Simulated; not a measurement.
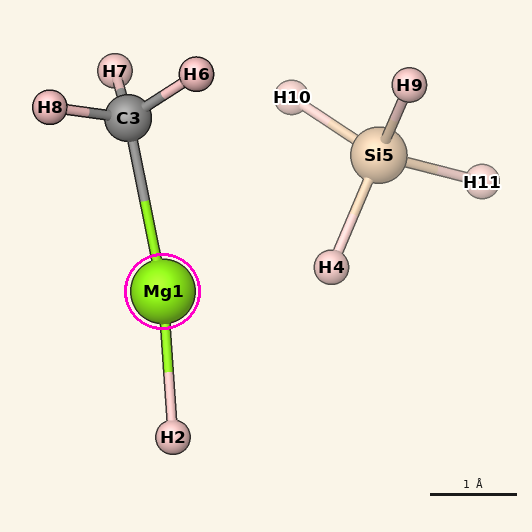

Orthographic view. Distant atoms are faded towards the background colour. The geometry was computed by an optimisation with PBE0-D4/def2-TZVP.

Which atoms are bonded to the circled atom?

The circled atom is Mg1; it is bonded to H2, C3.

Of C3 and H7, which is nearer the viewer?

C3; the bond to H7 points away from the viewer, so it looks shorter than its 1.10 Å.

Which two atoms are farthest apart in space?

H8 and H11, 6.18 Å.

Timing: the PBE0-D4/def2-TZVP run behind this (11 atoms in its input) needed 55 s (wall time) on 4 threads (processor not recorded). The program was a development build.
